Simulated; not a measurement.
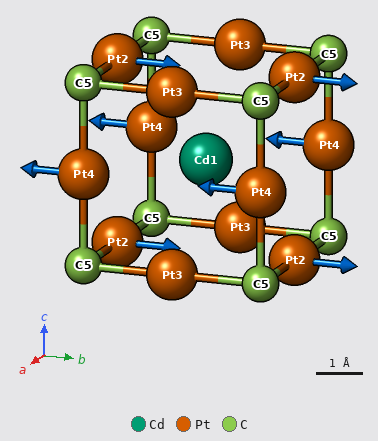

Normal modes of crystalline CdPt3C (a generated structure), space group Pm-3m (No. 221), at the zone centre. The optical levels lie at 57 (×3), 59 (×3), 117 (×3), 381 (×3) cm⁻¹. One mode is drawn. Displacements are drawn as blue arrows; their common scale and sign are arbitrary. A ball-and-stick model of the cell of the calculation, seen slightly off an axis. Only the shorter bonds are drawn.

Theory: DFT PBEsol, scalar-relativistic, plane waves, PAW. Set-up: plane-wave cutoff 420 eV; k-point mesh 8 × 8 × 8; occupations fermi dirac; smearing width 0.15 eV; no spin polarisation.

The frequencies depend somewhat on the k-mesh and the smearing.

> Which of these frequencies is the drawn mode's?

The level at 57 cm⁻¹. This is the T₂u mode (triply degenerate; one member of the set is drawn), the lowest optical level, silent by symmetry (neither infrared- nor Raman-active). The Cd and C atoms stay at rest; all motion is along b; atoms of one kind move against one another, with no net shift of their sublattice.

Timing: the PBEsol phonon run behind this took 1.9 min on one thread (processor not recorded). The program was a development build.
